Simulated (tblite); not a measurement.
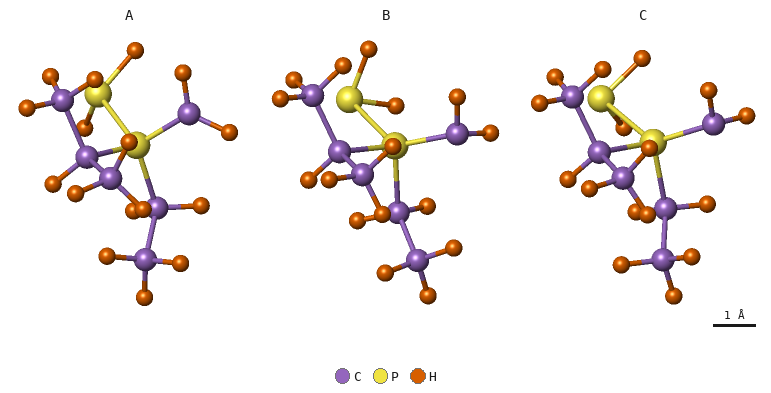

3 geometries from one relaxation of C₆H₁₆P₂, in shuffled order. A ball-and-stick model, seen from a free direction.

Method: tblite 0.8.0, GFN2-xTB geometry optimisation, gas phase. 

Question: Put them in the order of the run, from the start to the converged end.

Answer: A, C, B. They are steps 0, 45, 128, at +1.899 eV, +0.156 eV relative to the last. After 128 geometry steps the energy has fallen by 1.899 eV. The atom that moves furthest after the best rigid fit is an H atom (1.44 Å). Largest moves by element: H 1.44 Å, C 0.57 Å, P 0.21 Å. Among the contacts that change: P–P 2.176 → 2.274 Å, H–P 1.479 → 1.392 Å, C–P 1.626 → 1.706 Å, H–P 1.446 → 1.390 Å. Bond angles that change, for instance: P–P–H 109.5° → 88.9°, C–P–P 110.7° → 131.0°, P–P–H 110.8° → 91.2°. Among other motions, groups turn about C–P by about 40°, C–C by about 35°.
